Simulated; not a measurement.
# C3H9Ga (GaMe3): what the fields show

The calculation's input:

```
crystal:
  periodic: [false, false, false]
  atoms:
    - {symbol: Ga, position_ang: [-0.000272, 0.000534, -0.008898]}
    - {symbol: C, position_ang: [1.971665, -0.023314, -0.015360]}
    - {symbol: H, position_ang: [2.399266, -1.036394, -0.062429]}
    - {symbol: H, position_ang: [2.356395, 0.469663, 0.894391]}
    - {symbol: H, position_ang: [2.360203, 0.558221, -0.868837]}
    - {symbol: C, position_ang: [-0.966984, 1.719523, -0.005724]}
    - {symbol: H, position_ang: [-1.567584, 1.810931, 0.916085]}
    - {symbol: H, position_ang: [-1.682278, 1.760844, -0.844889]}
    - {symbol: H, position_ang: [-0.304591, 2.596053, -0.070584]}
    - {symbol: C, position_ang: [-1.004913, -1.696286, 0.011087]}
    - {symbol: H, position_ang: [-2.096642, -1.560588, -0.019500]}
    - {symbol: H, position_ang: [-0.755119, -2.271961, 0.919286]}
    - {symbol: H, position_ang: [-0.709156, -2.327218, -0.844629]}
basis:
  gaussian: {orbitals: def2-TZVP, initial_orbitals: start.molden}
hamiltonian: {xc: pbe0, dispersion: d4}
scf: {omitted_lower_state_checks: [starts]}
output: {orbitals: {seedname: orbitals}}
```

Command:

```sh
dft run in.yaml --threads 4 --pin off --events-out ev --progress --plain --max-ram 3916MiB
```

Geometry: r2SCAN-D4/def2-SVP.

Theory: RKS PBE0-D4/def2-TZVP.

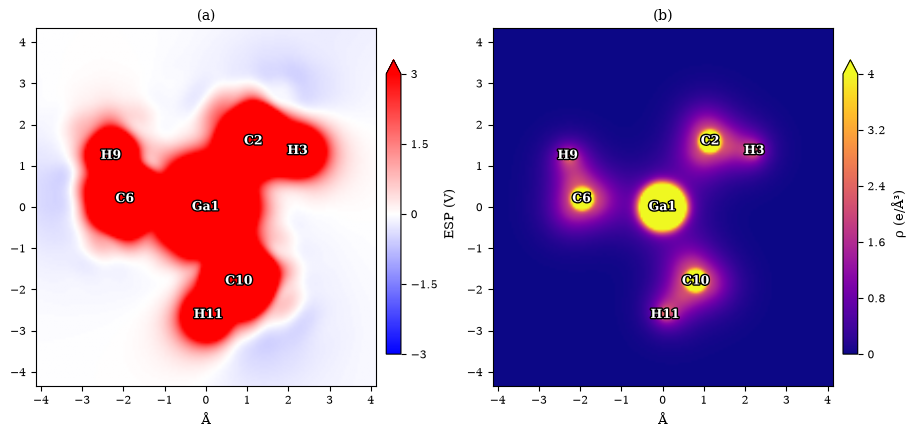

Figure 1. (a) molecular electrostatic potential; (b) electron density on the plane of atoms C2, Ga1 and C6.

What do the fields say about this system?

- The plane passes through Ga, C and H nuclei.
- C–Ga (1.97 Å): the density is about 0.77 e/Å³ at the midpoint.
- C–H (1.10 Å): ρ is about 1.9 e/Å³ halfway.
- In this plane, outside the dense part of the molecule, the potential is most negative (−0.5 V) near C2, C6 and C10.

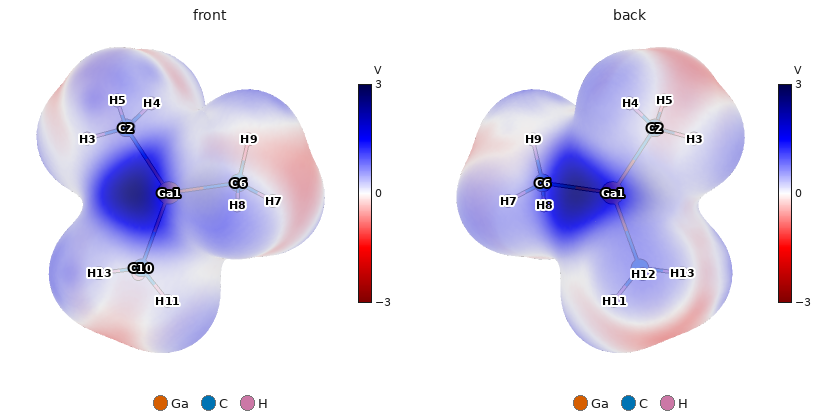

Figure 2. The electrostatic potential painted on the density surface at 0.002 e/bohr³, seen from the front and from behind; the colour scale runs from red (negative) to blue (positive).

Where is the surface potential most negative and most positive?

The most negative region (about −0.5 V) lies over C2, C6 and C10, the most positive (about +2.5 V) over Ga1.

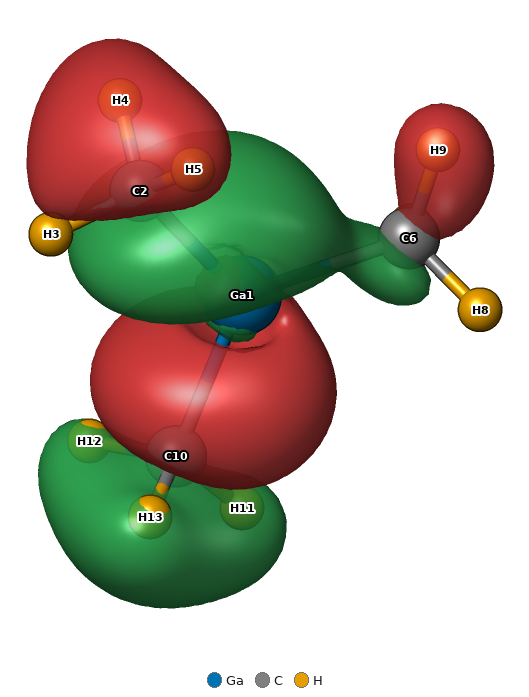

Figure 3. The HOMO at ±0.08 Å⁻³ᐟ² (green and red are the two phases), seen at a tilt.

Describe this orbital and give its energy.

By Hirshfeld shares it lies mainly on C10 (about 35 %), C2 (about 25 %) and Ga1 (about 20 %). It is one of a degenerate set, so its orientation is arbitrary. Its energy is −7.44 eV.

Cost: the PBE0-D4/def2-TZVP single point behind this (13 atoms in its input) needed 2.4 s of wall time on 4 threads of Arm Neoverse V2. The host was shared with other jobs. The program was a development build.
